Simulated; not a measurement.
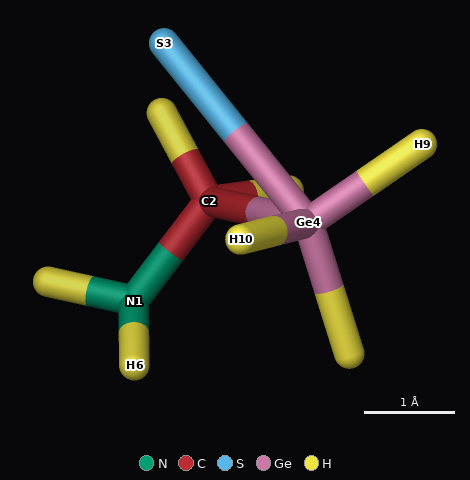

Figure 1. The input geometry (stick view, seen at a tilt; atoms are numbered from 1 in the order of the input). Sticks mark near contacts. Bond lengths as drawn: C–Ge 2.10 Å, C–H 1.11 to 1.15 Å, C–N 1.40 Å, Ge–H 1.53 to 1.58 Å, Ge–S 2.60 Å and H–N 1.02 Å.

CH7GeNS: molecular dynamics (part 1 of 2)

The run: molecular dynamics of CH7GeNS. Method and program: RKS B3LYP-D4/def2-SVP.

It belongs to a series of runs on one base structure; here: dynamics from the highest image of the converged band. Figures and captions count atoms from 1; the log counts them from 0 in places.

The program's output
```
Engine: dft, x86_64-unknown-linux-gnu
Functional definition: B3LYP
  parameter a0 = 0.2
  parameter ax = 0.72
  parameter ac = 0.81
  exchange = (1 - a0 - ax)*slater_x + ax*b88_x + a0*exact_x
  correlation = (1 - ac)*vwn_rpa_c + ac*lyp_c
1222 factors; integrals over basis functions are off by at most 3.5e-4 eV
mean field evaluation 1: about -69975.2205 eV, gradient 5.1e1 eV
mean field evaluation 2: about -69954.4668 eV, gradient 9.8e1 eV
mean field evaluation 4: about -69980.5713 eV, gradient 5.2e0 eV
mean field evaluation 8: about -69980.6648 eV, gradient 2.1e-1 eV
mean field evaluation 16: about -69980.6649 eV, gradient 2.6e-5 eV
mean field -69980.66492067 eV, -2571.7420012363 hartree, gradient 2.6e-5 eV, S^2 0.000000; 0 other end points of the search recorded, 0 dependent functions left out
the calculation of the forces begins
reference -69980.66517972 eV, -2571.7420107563 hartree; 34, 34 occupied and 79, 79 virtual orbitals, 1222 factors
md step     0: t =     0.00 fs  T =   100.0 K  F+E_penalty+E_count = -69981.07573330 eV  E_kin = 0.116334 eV  conserved = -69980.95939930 eV  (29 SCF iters)
these checks for a lower state are left out or cut short: starts, cluster_reference, orbital_swaps, neighbouring_geometries, increment
1222 factors; integrals over basis functions are off by at most 3.6e-4 eV
mean field -69980.66231512 eV, -2571.7419054842 hartree, gradient 2.2e-5 eV, S^2 0.000000; 0 other end points of the search recorded, 0 dependent functions left out
the calculation of the forces begins
reference -69980.66257367 eV, -2571.7419149857 hartree; 34, 34 occupied and 79, 79 virtual orbitals, 1222 factors
md step     1: t =     0.50 fs  T =    98.1 K  F+E_penalty+E_count = -69981.07345225 eV  E_kin = 0.114094 eV  conserved = -69980.95935779 eV  (26 SCF iters)
[... from here on the SCF iterations and repeated set-up lines of each step are left out, up to the last step ...]
md step     2: t =     1.00 fs  T =    92.9 K  F+E_penalty+E_count = -69981.06729261 eV  E_kin = 0.108053 eV  conserved = -69980.95923967 eV  (26 SCF iters)
md step     3: t =     1.50 fs  T =    86.0 K  F+E_penalty+E_count = -69981.05910619 eV  E_kin = 0.100014 eV  conserved = -69980.95909185 eV  (26 SCF iters)
md step     4: t =     2.00 fs  T =    79.3 K  F+E_penalty+E_count = -69981.05119965 eV  E_kin = 0.092225 eV  conserved = -69980.95897504 eV  (26 SCF iters)
md step     5: t =     2.50 fs  T =    74.3 K  F+E_penalty+E_count = -69981.04539645 eV  E_kin = 0.086462 eV  conserved = -69980.95893453 eV  (26 SCF iters)
md step     6: t =     3.00 fs  T =    71.7 K  F+E_penalty+E_count = -69981.04234117 eV  E_kin = 0.083364 eV  conserved = -69980.95897713 eV  (27 SCF iters)
md step     7: t =     3.50 fs  T =    70.8 K  F+E_penalty+E_count = -69981.04138877 eV  E_kin = 0.082317 eV  conserved = -69980.95907136 eV  (26 SCF iters)
md step     8: t =     4.00 fs  T =    70.4 K  F+E_penalty+E_count = -69981.04108194 eV  E_kin = 0.081914 eV  conserved = -69980.95916779 eV  (27 SCF iters)
md step     9: t =     4.50 fs  T =    69.4 K  F+E_penalty+E_count = -69981.03990659 eV  E_kin = 0.080680 eV  conserved = -69980.95922644 eV  (26 SCF iters)
md step    10: t =     5.00 fs  T =    66.8 K  F+E_penalty+E_count = -69981.03692705 eV  E_kin = 0.077697 eV  conserved = -69980.95922979 eV  (27 SCF iters)
md step    11: t =     5.50 fs  T =    62.7 K  F+E_penalty+E_count = -69981.03207120 eV  E_kin = 0.072887 eV  conserved = -69980.95918432 eV  (27 SCF iters)
md step    12: t =     6.00 fs  T =    57.5 K  F+E_penalty+E_count = -69981.02604332 eV  E_kin = 0.066932 eV  conserved = -69980.95911148 eV  (26 SCF iters)
md step    13: t =     6.50 fs  T =    52.4 K  F+E_penalty+E_count = -69981.01998849 eV  E_kin = 0.060950 eV  conserved = -69980.95903840 eV  (27 SCF iters)
md step    14: t =     7.00 fs  T =    48.2 K  F+E_penalty+E_count = -69981.01505969 eV  E_kin = 0.056070 eV  conserved = -69980.95898986 eV  (27 SCF iters)
md step    15: t =     7.50 fs  T =    45.6 K  F+E_penalty+E_count = -69981.01202115 eV  E_kin = 0.053039 eV  conserved = -69980.95898195 eV  (26 SCF iters)
md step    16: t =     8.00 fs  T =    44.7 K  F+E_penalty+E_count = -69981.01099664 eV  E_kin = 0.051980 eV  conserved = -69980.95901649 eV  (26 SCF iters)
md step    17: t =     8.50 fs  T =    45.0 K  F+E_penalty+E_count = -69981.01144995 eV  E_kin = 0.052372 eV  conserved = -69980.95907806 eV  (27 SCF iters)
md step    18: t =     9.00 fs  T =    45.8 K  F+E_penalty+E_count = -69981.01243580 eV  E_kin = 0.053299 eV  conserved = -69980.95913722 eV  (27 SCF iters)
md step    19: t =     9.50 fs  T =    46.3 K  F+E_penalty+E_count = -69981.01306017 eV  E_kin = 0.053898 eV  conserved = -69980.95916245 eV  (28 SCF iters)
md step    20: t =    10.00 fs  T =    46.3 K  F+E_penalty+E_count = -69981.01295797 eV  E_kin = 0.053820 eV  conserved = -69980.95913793 eV  (27 SCF iters)
md step    21: t =    10.50 fs  T =    45.9 K  F+E_penalty+E_count = -69981.01252045 eV  E_kin = 0.053444 eV  conserved = -69980.95907656 eV  (30 SCF iters)
md step    22: t =    11.00 fs  T =    46.1 K  F+E_penalty+E_count = -69981.01268757 eV  E_kin = 0.053672 eV  conserved = -69980.95901563 eV  (28 SCF iters)
md step    23: t =    11.50 fs  T =    47.6 K  F+E_penalty+E_count = -69981.01437870 eV  E_kin = 0.055384 eV  conserved = -69980.95899429 eV  (28 SCF iters)
md step    24: t =    12.00 fs  T =    50.6 K  F+E_penalty+E_count = -69981.01790405 eV  E_kin = 0.058877 eV  conserved = -69980.95902677 eV  (27 SCF iters)
md step    25: t =    12.50 fs  T =    54.7 K  F+E_penalty+E_count = -69981.02275159 eV  E_kin = 0.063658 eV  conserved = -69980.95909332 eV  (28 SCF iters)
md step    26: t =    13.00 fs  T =    59.1 K  F+E_penalty+E_count = -69981.02788862 eV  E_kin = 0.068735 eV  conserved = -69980.95915396 eV  (28 SCF iters)
md step    27: t =    13.50 fs  T =    62.9 K  F+E_penalty+E_count = -69981.03236512 eV  E_kin = 0.073190 eV  conserved = -69980.95917479 eV  (28 SCF iters)
md step    28: t =    14.00 fs  T =    65.9 K  F+E_penalty+E_count = -69981.03583155 eV  E_kin = 0.076684 eV  conserved = -69980.95914721 eV  (28 SCF iters)
md step    29: t =    14.50 fs  T =    68.4 K  F+E_penalty+E_count = -69981.03868927 eV  E_kin = 0.079602 eV  conserved = -69980.95908726 eV  (28 SCF iters)
md step    30: t =    15.00 fs  T =    71.2 K  F+E_penalty+E_count = -69981.04184908 eV  E_kin = 0.082824 eV  conserved = -69980.95902557 eV  (28 SCF iters)
md step    31: t =    15.50 fs  T =    75.0 K  F+E_penalty+E_count = -69981.04625960 eV  E_kin = 0.087268 eV  conserved = -69980.95899197 eV  (28 SCF iters)
md step    32: t =    16.00 fs  T =    80.3 K  F+E_penalty+E_count = -69981.05244120 eV  E_kin = 0.093438 eV  conserved = -69980.95900320 eV  (28 SCF iters)
md step    33: t =    16.50 fs  T =    87.0 K  F+E_penalty+E_count = -69981.06022170 eV  E_kin = 0.101165 eV  conserved = -69980.95905675 eV  (28 SCF iters)
md step    34: t =    17.00 fs  T =    94.2 K  F+E_penalty+E_count = -69981.06877538 eV  E_kin = 0.109644 eV  conserved = -69980.95913144 eV  (27 SCF iters)
md step    35: t =    17.50 fs  T =   101.2 K  F+E_penalty+E_count = -69981.07695645 eV  E_kin = 0.117762 eV  conserved = -69980.95919425 eV  (27 SCF iters)
md step    36: t =    18.00 fs  T =   107.1 K  F+E_penalty+E_count = -69981.08381463 eV  E_kin = 0.124602 eV  conserved = -69980.95921255 eV  (27 SCF iters)
md step    37: t =    18.50 fs  T =   111.7 K  F+E_penalty+E_count = -69981.08910284 eV  E_kin = 0.129935 eV  conserved = -69980.95916791 eV  (27 SCF iters)
md step    38: t =    19.00 fs  T =   115.6 K  F+E_penalty+E_count = -69981.09355871 eV  E_kin = 0.134492 eV  conserved = -69980.95906720 eV  (26 SCF iters)
md step    39: t =    19.50 fs  T =   120.2 K  F+E_penalty+E_count = -69981.09878445 eV  E_kin = 0.139839 eV  conserved = -69980.95894592 eV  (27 SCF iters)
md step    40: t =    20.00 fs  T =   127.1 K  F+E_penalty+E_count = -69981.10668706 eV  E_kin = 0.147830 eV  conserved = -69980.95885677 eV  (26 SCF iters)
md step    41: t =    20.50 fs  T =   137.4 K  F+E_penalty+E_count = -69981.11866494 eV  E_kin = 0.159821 eV  conserved = -69980.95884431 eV  (26 SCF iters)
md step    42: t =    21.00 fs  T =   151.3 K  F+E_penalty+E_count = -69981.13493041 eV  E_kin = 0.176012 eV  conserved = -69980.95891872 eV  (29 SCF iters)
md step    43: t =    21.50 fs  T =   167.9 K  F+E_penalty+E_count = -69981.15436156 eV  E_kin = 0.195315 eV  conserved = -69980.95904628 eV  (30 SCF iters)
md step    44: t =    22.00 fs  T =   185.5 K  F+E_penalty+E_count = -69981.17501305 eV  E_kin = 0.215845 eV  conserved = -69980.95916788 eV  (30 SCF iters)
md step    45: t =    22.50 fs  T =   202.7 K  F+E_penalty+E_count = -69981.19502321 eV  E_kin = 0.235794 eV  conserved = -69980.95922967 eV  (30 SCF iters)
md step    46: t =    23.00 fs  T =   218.5 K  F+E_penalty+E_count = -69981.21344841 eV  E_kin = 0.254240 eV  conserved = -69980.95920841 eV  (30 SCF iters, 3 dispersion substeps)
md step    47: t =    23.50 fs  T =   233.4 K  F+E_penalty+E_count = -69981.23064250 eV  E_kin = 0.271527 eV  conserved = -69980.95911555 eV  (30 SCF iters, 3 dispersion substeps)
md step    48: t =    24.00 fs  T =   248.5 K  F+E_penalty+E_count = -69981.24808727 eV  E_kin = 0.289099 eV  conserved = -69980.95898816 eV  (30 SCF iters, 3 dispersion substeps)
md step    49: t =    24.50 fs  T =   265.6 K  F+E_penalty+E_count = -69981.26782195 eV  E_kin = 0.308951 eV  conserved = -69980.95887112 eV  (30 SCF iters, 3 dispersion substeps)
md step    50: t =    25.00 fs  T =   286.2 K  F+E_penalty+E_count = -69981.29173701 eV  E_kin = 0.332935 eV  conserved = -69980.95880199 eV  (29 SCF iters, 3 dispersion substeps)
md step    51: t =    25.50 fs  T =   311.3 K  F+E_penalty+E_count = -69981.32097652 eV  E_kin = 0.362176 eV  conserved = -69980.95880088 eV  (28 SCF iters, 3 dispersion substeps)
md step    52: t =    26.00 fs  T =   341.0 K  F+E_penalty+E_count = -69981.35561507 eV  E_kin = 0.396749 eV  conserved = -69980.95886598 eV  (27 SCF iters, 3 dispersion substeps)
md step    53: t =    26.50 fs  T =   374.5 K  F+E_penalty+E_count = -69981.39468369 eV  E_kin = 0.435709 eV  conserved = -69980.95897502 eV  (28 SCF iters, 3 dispersion substeps)
md step    54: t =    27.00 fs  T =   410.4 K  F+E_penalty+E_count = -69981.43652699 eV  E_kin = 0.477436 eV  conserved = -69980.95909086 eV  (28 SCF iters, 3 dispersion substeps)
md step    55: t =    27.50 fs  T =   447.2 K  F+E_penalty+E_count = -69981.47939002 eV  E_kin = 0.520217 eV  conserved = -69980.95917287 eV  (28 SCF iters, 3 dispersion substeps)
md step    56: t =    28.00 fs  T =   483.8 K  F+E_penalty+E_count = -69981.52205001 eV  E_kin = 0.562856 eV  conserved = -69980.95919367 eV  (27 SCF iters, 3 dispersion substeps)
md step    57: t =    28.50 fs  T =   520.1 K  F+E_penalty+E_count = -69981.56424711 eV  E_kin = 0.605096 eV  conserved = -69980.95915097 eV  (27 SCF iters, 3 dispersion substeps)
md step    58: t =    29.00 fs  T =   556.7 K  F+E_penalty+E_count = -69981.60670832 eV  E_kin = 0.647635 eV  conserved = -69980.95907309 eV  (28 SCF iters, 3 dispersion substeps)
md step    59: t =    29.50 fs  T =   594.6 K  F+E_penalty+E_count = -69981.65070371 eV  E_kin = 0.691696 eV  conserved = -69980.95900732 eV  (27 SCF iters, 3 dispersion substeps)
md step    60: t =    30.00 fs  T =   634.7 K  F+E_penalty+E_count = -69981.69732380 eV  E_kin = 0.738329 eV  conserved = -69980.95899507 eV  (28 SCF iters, 3 dispersion substeps)
md step    61: t =    30.50 fs  T =   677.2 K  F+E_penalty+E_count = -69981.74685249 eV  E_kin = 0.787803 eV  conserved = -69980.95904903 eV  (28 SCF iters, 3 dispersion substeps)
md step    62: t =    31.00 fs  T =   721.6 K  F+E_penalty+E_count = -69981.79857204 eV  E_kin = 0.839423 eV  conserved = -69980.95914879 eV  (28 SCF iters, 3 dispersion substeps)
md step    63: t =    31.50 fs  T =   766.6 K  F+E_penalty+E_count = -69981.85107373 eV  E_kin = 0.891819 eV  conserved = -69980.95925425 eV  (27 SCF iters, 3 dispersion substeps)
md step    64: t =    32.00 fs  T =   811.1 K  F+E_penalty+E_count = -69981.90286435 eV  E_kin = 0.943536 eV  conserved = -69980.95932823 eV  (28 SCF iters, 3 dispersion substeps)
md step    65: t =    32.50 fs  T =   854.1 K  F+E_penalty+E_count = -69981.95293571 eV  E_kin = 0.993584 eV  conserved = -69980.95935220 eV  (28 SCF iters, 3 dispersion substeps)
md step    66: t =    33.00 fs  T =   895.5 K  F+E_penalty+E_count = -69982.00105429 eV  E_kin = 1.041725 eV  conserved = -69980.95932973 eV  (28 SCF iters, 3 dispersion substeps)
md step    67: t =    33.50 fs  T =   935.6 K  F+E_penalty+E_count = -69982.04770758 eV  E_kin = 1.088427 eV  conserved = -69980.95928066 eV  (27 SCF iters, 3 dispersion substeps)
md step    68: t =    34.00 fs  T =   975.3 K  F+E_penalty+E_count = -69982.09379526 eV  E_kin = 1.134565 eV  conserved = -69980.95923036 eV  (27 SCF iters, 3 dispersion substeps)
md step    69: t =    34.50 fs  T =  1015.2 K  F+E_penalty+E_count = -69982.14022663 eV  E_kin = 1.181026 eV  conserved = -69980.95920089 eV  (27 SCF iters, 3 dispersion substeps)
md step    70: t =    35.00 fs  T =  1055.9 K  F+E_penalty+E_count = -69982.18757747 eV  E_kin = 1.228374 eV  conserved = -69980.95920337 eV  (27 SCF iters, 3 dispersion substeps)
md step    71: t =    35.50 fs  T =  1097.4 K  F+E_penalty+E_count = -69982.23591422 eV  E_kin = 1.276678 eV  conserved = -69980.95923611 eV  (28 SCF iters, 3 dispersion substeps)
md step    72: t =    36.00 fs  T =  1139.4 K  F+E_penalty+E_count = -69982.28482036 eV  E_kin = 1.325534 eV  conserved = -69980.95928643 eV  (27 SCF iters, 3 dispersion substeps)
md step    73: t =    36.50 fs  T =  1181.3 K  F+E_penalty+E_count = -69982.33359954 eV  E_kin = 1.374264 eV  conserved = -69980.95933507 eV  (27 SCF iters, 3 dispersion substeps)
md step    74: t =    37.00 fs  T =  1222.5 K  F+E_penalty+E_count = -69982.38158054 eV  E_kin = 1.422217 eV  conserved = -69980.95936333 eV  (27 SCF iters, 3 dispersion substeps)
md step    75: t =    37.50 fs  T =  1262.8 K  F+E_penalty+E_count = -69982.42841063 eV  E_kin = 1.469050 eV  conserved = -69980.95936099 eV  (27 SCF iters, 3 dispersion substeps)
md step    76: t =    38.00 fs  T =  1302.2 K  F+E_penalty+E_count = -69982.47420846 eV  E_kin = 1.514876 eV  conserved = -69980.95933278 eV  (28 SCF iters, 3 dispersion substeps)
md step    77: t =    38.50 fs  T =  1341.1 K  F+E_penalty+E_count = -69982.51948526 eV  E_kin = 1.560187 eV  conserved = -69980.95929780 eV  (28 SCF iters, 3 dispersion substeps)
md step    78: t =    39.00 fs  T =  1380.1 K  F+E_penalty+E_count = -69982.56485794 eV  E_kin = 1.605580 eV  conserved = -69980.95927746 eV  (27 SCF iters, 3 dispersion substeps)
md step    79: t =    39.50 fs  T =  1419.6 K  F+E_penalty+E_count = -69982.61072536 eV  E_kin = 1.651444 eV  conserved = -69980.95928096 eV  (27 SCF iters, 3 dispersion substeps)
md step    80: t =    40.00 fs  T =  1459.4 K  F+E_penalty+E_count = -69982.65712308 eV  E_kin = 1.697823 eV  conserved = -69980.95930017 eV  (28 SCF iters, 3 dispersion substeps)
md step    81: t =    40.50 fs  T =  1499.6 K  F+E_penalty+E_count = -69982.70384404 eV  E_kin = 1.744528 eV  conserved = -69980.95931600 eV  (27 SCF iters, 3 dispersion substeps)
md step    82: t =    41.00 fs  T =  1539.9 K  F+E_penalty+E_count = -69982.75071699 eV  E_kin = 1.791403 eV  conserved = -69980.95931437 eV  (27 SCF iters, 3 dispersion substeps)
md step    83: t =    41.50 fs  T =  1580.4 K  F+E_penalty+E_count = -69982.79782288 eV  E_kin = 1.838529 eV  conserved = -69980.95929415 eV  (28 SCF iters, 3 dispersion substeps)
md step    84: t =    42.00 fs  T =  1621.4 K  F+E_penalty+E_count = -69982.84551958 eV  E_kin = 1.886254 eV  conserved = -69980.95926530 eV  (28 SCF iters, 3 dispersion substeps)
md step    85: t =    42.50 fs  T =  1663.4 K  F+E_penalty+E_count = -69982.89429920 eV  E_kin = 1.935059 eV  conserved = -69980.95924068 eV  (28 SCF iters, 3 dispersion substeps)
md step    86: t =    43.00 fs  T =  1706.6 K  F+E_penalty+E_count = -69982.94459304 eV  E_kin = 1.985364 eV  conserved = -69980.95922940 eV  (29 SCF iters, 3 dispersion substeps)
md step    87: t =    43.50 fs  T =  1751.3 K  F+E_penalty+E_count = -69982.99662105 eV  E_kin = 2.037385 eV  conserved = -69980.95923577 eV  (31 SCF iters, 3 dispersion substeps)
md step    88: t =    44.00 fs  T =  1797.5 K  F+E_penalty+E_count = -69983.05031862 eV  E_kin = 2.091060 eV  conserved = -69980.95925898 eV  (31 SCF iters, 3 dispersion substeps)
md step    89: t =    44.50 fs  T =  1844.7 K  F+E_penalty+E_count = -69983.10534482 eV  E_kin = 2.146051 eV  conserved = -69980.95929417 eV  (30 SCF iters, 3 dispersion substeps)
md step    90: t =    45.00 fs  T =  1892.7 K  F+E_penalty+E_count = -69983.16116318 eV  E_kin = 2.201831 eV  conserved = -69980.95933229 eV  (31 SCF iters, 3 dispersion substeps)
md step    91: t =    45.50 fs  T =  1940.8 K  F+E_penalty+E_count = -69983.21718768 eV  E_kin = 2.257825 eV  conserved = -69980.95936242 eV  (30 SCF iters, 3 dispersion substeps)
md step    92: t =    46.00 fs  T =  1988.7 K  F+E_penalty+E_count = -69983.27296038 eV  E_kin = 2.313585 eV  conserved = -69980.95937525 eV  (30 SCF iters, 3 dispersion substeps)
```

Time and hardware: the B3LYP-D4/def2-SVP dynamics run behind this (11 atoms in its input) took 6.4 min (wall time) on 2 threads of Intel Xeon Platinum 8259CL (Skylake/Cascade Lake), with a peak memory of 0.3 GiB. The command was `dft run input.yaml --threads 2 --pin off --max-ram 3072MiB --backend cpu --events-out ev --progress --plain --runs-dir out`. The host was shared with other jobs. The program was a development build.
